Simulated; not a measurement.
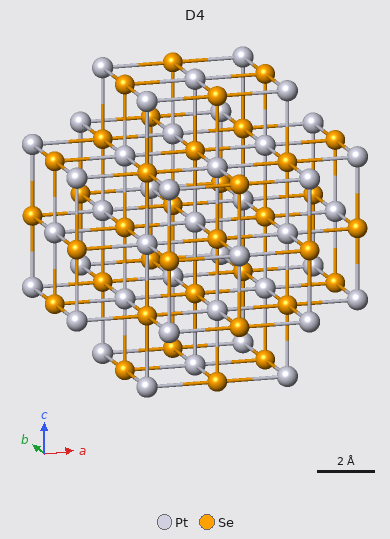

A crystal of PtSe (a generated structure, set up in Fm-3m), relaxed (cell and atoms) with several dispersion corrections. The picture shows the result with D4. The picture is a ball-and-stick view of the conventional cell (4 times the calculation's cell), seen slightly off an axis. Lengths and directions refer to the drawn axes.

Computed with an electronic-structure code: PBE, built-in PAW. Set-up: plane-wave cutoff 420 eV; k-point mesh 8 × 8 × 8; occupations fermi-dirac; smearing width 0.05 eV; no spin polarisation; cell and atoms relaxed; force threshold 0.01 eV/Å.

```
dispersion correction  volume (Å³/atom)  a (Å)
           D3(BJ)-ATM                 ?      ?
                   D4            17.864  5.228
                 none            18.470  5.287
               D3(BJ)            17.819  5.224
```

**Fill in the missing row.**

With D3(BJ)-ATM the volume falls between D4 (17.864) and none (18.470). The calculation gives 17.938 Å³/atom (a = 5.235 Å). In order of volume: D3(BJ) < D4 < D3(BJ)-ATM < none; the spread is 3.7 %.

Whether another phase lies lower wasn't checked.

Cost: 4 timed runs behind this (inputs of 2 atoms) needed 4.2 to 5.4 s of wall time each, on 2 threads of Intel Xeon Platinum 8488C (Sapphire Rapids). Among them: PBE+D4 cell relaxation, 4.4 s; PBE cell relaxation, 5.4 s. The times give a sense of scale, and aren't a controlled comparison. The hosts were shared, so the times are rough. The program was a development build.
